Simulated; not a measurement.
# Relaxation around Sb on the N site in GaN

Sb on the N site in GaN, a crystal with space group F4̄3m: charge state −1, in a supercell of 54 atoms whose total spin moment was set to 1 μB. The atoms were relaxed with r²SCAN.

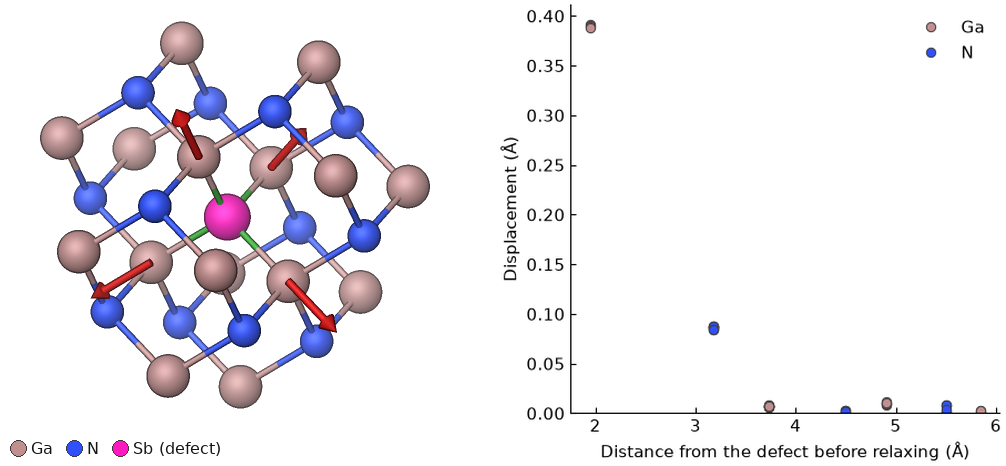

Left: the surroundings of the defect before relaxing, with arrows 4 times as long as the displacements. Right: how far each other atom moves.

The nearest neighbours of the Sb atom are four Ga. Their distance from it grows from 1.95 to 2.34 Å on average. The largest displacement of another atom is 0.39 Å; beyond 4.8 Å, half the shortest distance between a defect and its periodic image, no atom moves by more than 0.02 Å.

Cost of the run (relaxation of atoms, r2SCAN, spin-polarised, Ga27SbN26, 54 atoms, charge -1, k-mesh 2×2×2, cutoff 500 eV): 14 min of wall time on 4 threads of Arm Neoverse V1, shared host.
